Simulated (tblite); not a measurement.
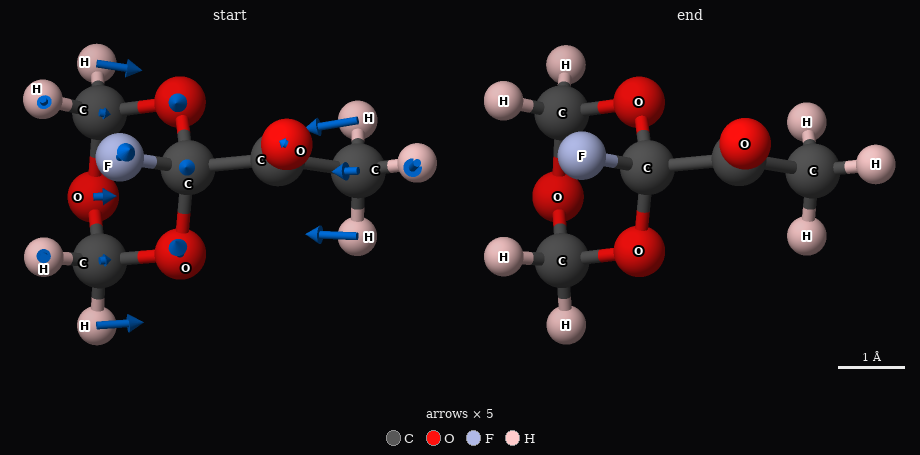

The structure of C5H7FO4 before (left) and after (right) a relaxation, at one scale. The blue arrows give the displacements, magnified 5 times.

Style: ball-and-stick. Shown at a tilt.

Computed with tblite 0.8.0, GFN2-xTB geometry optimisation, gas phase. 

> Summarise the run.

An H atom moves most after the best rigid fit: 0.17 Å. By element the largest moves are H 0.17 Å, F 0.12 Å, O 0.10 Å, C 0.09 Å. Some distances before and after: C–O 1.246 → 1.194 Å, C–O 1.424 → 1.378 Å, C–C 1.537 → 1.558 Å, C–C 1.510 → 1.490 Å. Bond angles that change, for instance: C–C–O 119.8° → 126.9°, C–C–C 116.7° → 112.0°, H–C–H 106.8° → 111.0°. The energy falls by 0.254 eV in 38 geometry steps. Cost: 0.78 s on 1 thread of AMD EPYC, with other jobs on the host.
